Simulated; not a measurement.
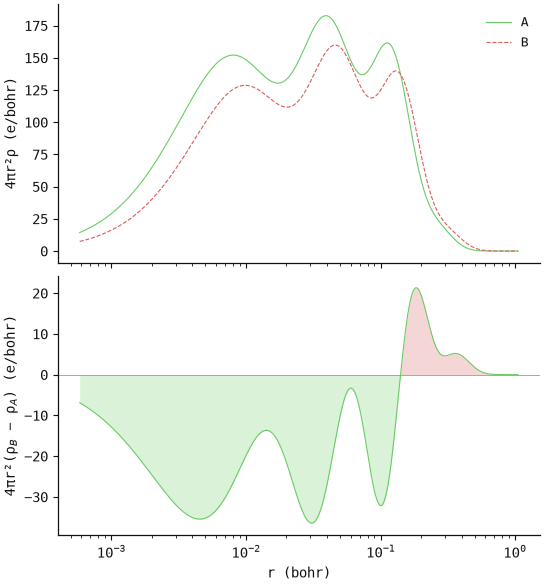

Two nuclei with the same 31 electrons, [Ar] 3d10 4s2 4p1 (open shells shared over both j by 2j + 1), were computed: Cm⁶⁵⁺; Rn⁵⁵⁺. Computed with the in-house radial solver: Dirac Kohn-Sham, PBE, spin-unpolarised, spherical densities, finite nucleus.

The plot shows both radial densities and the radial density of run B less that of run A; on the logarithmic r axis, areas aren't charges.

Assign A and B and describe the change of the density.

Answer. A is Cm⁶⁵⁺; B is Rn⁵⁵⁺. B holds 2.8 electrons more than A where the difference is positive (most at r = 0.18 bohr) and 2.8 electrons fewer where it is negative (most at r = 0.031 bohr), with no net change. The larger nuclear charge draws every shell in.

Cost: of two timed runs behind this, the shorter took 0.09 s of wall time and the longer 0.1 s, on one thread (processor not recorded).
